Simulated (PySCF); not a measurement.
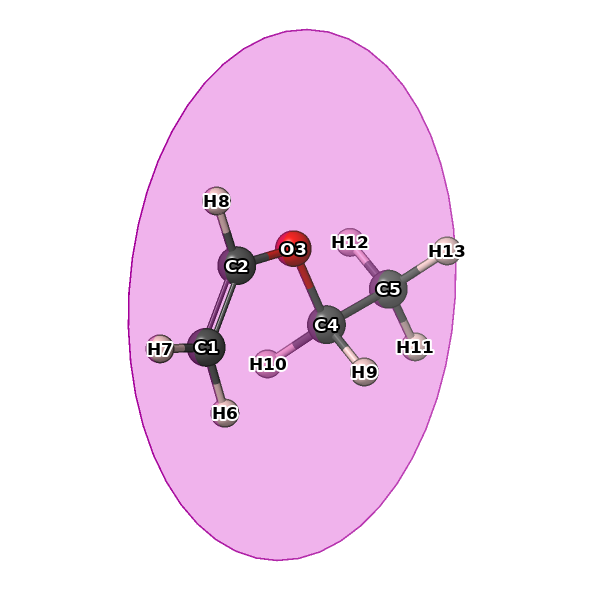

A disc through the centre of mass is drawn in. Atoms fade into the background with distance from the viewer. The computed structure is the end point of a PBE0-D3(BJ)/def2-SVP optimisation. No frequency run is at hand to confirm it as a minimum.

> Is the plane of the disc a mirror plane of the structure?

Yes. The reflection leaves C1, C2, O3, C4, C5, H6, H7, H8, H11 in place and moves H9 ↔ H10; H12 ↔ H13. The point group is Cs.

Time and hardware: the PBE0-D3(BJ)/def2-SVP geometry optimisation behind this (13 atoms in its input) took 23 s of wall time on one thread (processor not recorded).
